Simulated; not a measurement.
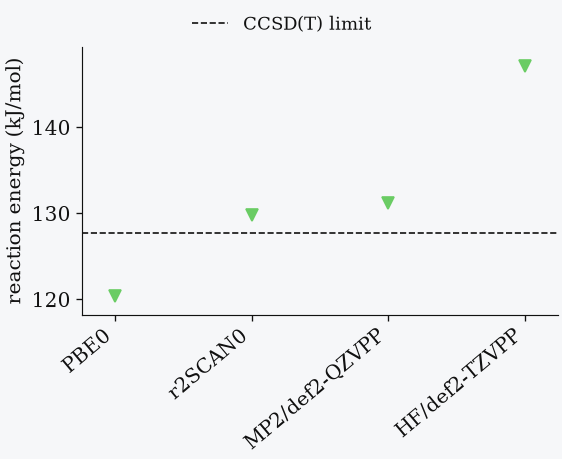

Electronic reaction energy of CH₄AlFO₂ (C[O][Al]([OH])[F]) + C₂H₅F (CCF) → C₂H₅AlF₂O ([OH][Al]([F])[CH2]CF) + CH₄O (CO) (SMILES in brackets) at several levels (functionals in def2-TZVPP unless a basis is named), isolated molecules at PBE0-D4 triple-zeta geometries, minima by their frequencies, no zero-point or thermal terms. The line is frozen-core CCSD(T) at the basis limit (MP2 extrapolated from triple and quadruple zeta, plus CCSD(T) less MP2 in a smaller set). The distance of MP2/def2-QZVPP to the limit includes basis error.

**What do zero-point energy and temperature add?**

Zero-point change −2.4 kJ/mol; at 298.15 K and 1 bar the CCSD(T) limit plus thermal terms gives an enthalpy of reaction of 126.1 and a free energy of 125.9 kJ/mol (harmonic PBE0-D4 modes, ideal gas).

**Give the values.**

```
         level  kJ/mol  less CCSD(T) limit
          PBE0   120.4                −7.3
       r2SCAN0   129.9                 2.2
MP2/def2-QZVPP   131.2                 3.5
 HF/def2-TZVPP   147.2                19.5
 CCSD(T) limit   127.7                 0.0
```

Known limits of this run: one conformer of each flexible molecule.
